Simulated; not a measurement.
**Sc3RuC4: a short molecular-dynamics run**

Aim: set Sc3RuC4 (a distorted structure, 8 atoms, not relaxed) in motion for 8 steps of 1 fs under a Langevin thermostat at 1200 K, and see how temperature, energy and positions respond.

Method: DFT PBE, plane waves, PAW, scalar-relativistic, no spin polarisation.

### 1 Starting point

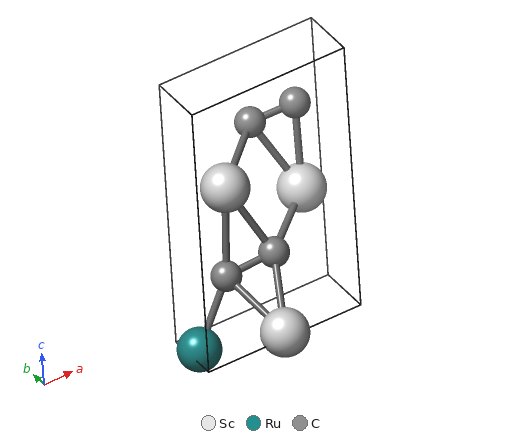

Start, viewed slightly off an axis; scandium white, ruthenium teal, carbon grey. Each atom of the cell is drawn once.

As a file:

```xyz
8
Lattice="0.0028 4.4035 -0.0287 3.2486 0.0021 -0.0125 1.6490 2.2424 -6.1386" Properties=species:S:1:pos:R:3 pbc="T T T"
Sc    1.7191    4.4036   -6.1257
Sc    1.5218    2.2567   -3.8158
Sc    3.3346    4.4609   -2.3587
Ru    3.2683    2.3740   -6.1051
C     1.6526    2.8949   -1.6039
C     1.6237    1.4823   -1.5311
C     3.3023    3.7759   -4.5979
C     3.2694    5.0654   -4.6095
```

### 2 The run

The input, input.yaml:

```yaml
crystal:
  lattice:
    - [0.002821, 4.40347, -0.028736]
    - [3.248567, 0.002081, -0.012486]
    - [1.649045, 2.242414, -6.138587]
  atoms:
    - { symbol: SCx, position: [0.493046, 0.023391, 0.995544] }
    - { symbol: Sc, position: [0.196495, 0.153348, 0.620385] }
    - { symbol: Sc, position: [0.819789, 0.833543, 0.37871] }
    - { symbol: Ru, position: [0.033027, 0.501794, 0.993368] }
    - { symbol: C, position: [0.525818, 0.377279, 0.258058] }
    - { symbol: C, position: [0.210313, 0.373906, 0.247679] }
    - { symbol: C, position: [0.477551, 0.637709, 0.745485] }
    - { symbol: C, position: [0.770115, 0.627033, 0.746033] }
kpoints:
  mp_grid: { grid: [4, 5, 3] }
magnetization:
  spin_polarized: false
scf:
  occupations: { method: cold, width: 0.15 }
  max_iter: 100
hamiltonian:
  pseudopotentials: { kind: paw }
  xc: pbe
basis:
  ecutwfc: 420
md:
  timestep: 1.0
  n_steps: 8
  ensemble: nvt_langevin
  temperature: 1200.0
  initial_velocities: maxwell_boltzmann
  seed: 794680
```

Run with:

```sh
$ dft run input.yaml --threads 2 --pin off --max-ram 2560MiB --backend cpu --events-out ev --progress --plain --runs-dir out
```

Standard output:

```text
Error: YAML parse error: error: line 7 column 17: `SCx` is not an element symbol (H … Og, case-exact)
 --> <input>:7:17
  |
5 |     - [1.649045, 2.242414, -6.138587]
6 |   atoms:
7 |     - { symbol: SCx, position: [0.493046, 0.023391, 0.995544] }
  |                 ^ `SCx` is not an element symbol (H … Og, case-exact)
8 |     - { symbol: Sc, position: [0.196495, 0.153348, 0.620385] }
9 |     - { symbol: Sc, position: [0.819789, 0.833543, 0.37871] }
  |
```

Wall time 0.44 s (2 threads, shared host); peak memory 0.07 GiB.

The program refused the input and computed nothing.

### 3 Diagnosis

Nothing was computed: the input was turned down at the start. Its message: «line 7 column 17: `SCx` is not an element symbol (H … Og, case-exact)»

The element symbol can't be resolved, so no basis or potential can be found for that atom.

Fix: mend the symbol.

### 4 What came out

| quantity | value |
| --- | --- |
| outcome | refused |

**Reading.** No trajectory came of this input.
